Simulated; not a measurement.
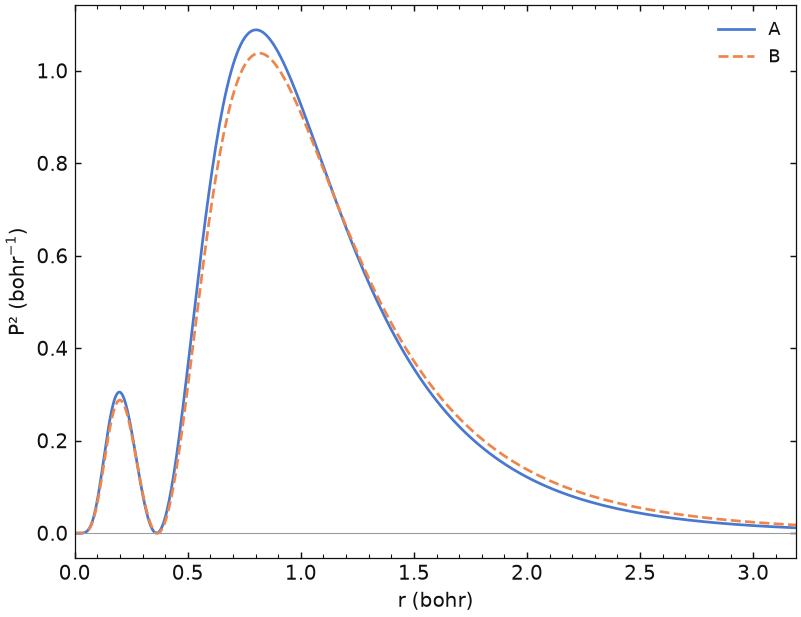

Two nuclei with the same 100 electrons, [Rn] 5f13 7s1 (5f5/2: 6, 5f7/2: 7), were computed: Z = 100.2 with 100 electrons; Z = 100.8 with 100 electrons. Theory: Dirac Kohn-Sham, PBE, spin-unpolarised, spherical densities, finite nucleus (computed with the in-house radial solver).

The plot shows P² of the 5f5/2 orbital in both runs (large components where relativistic).

> Which curve belongs to which run?

A is Z = 100.8 with 100 electrons (⟨r⟩ = 1.08 bohr, eigenvalue −10.6 eV); B is Z = 100.2 with 100 electrons (⟨r⟩ = 1.14 bohr, eigenvalue −3.46 eV). The larger nuclear charge pulls the orbital in.

Time and hardware: of two timed runs behind this, the shorter took 0.18 s of wall time and the longer 0.3 s, on one thread (processor not recorded).
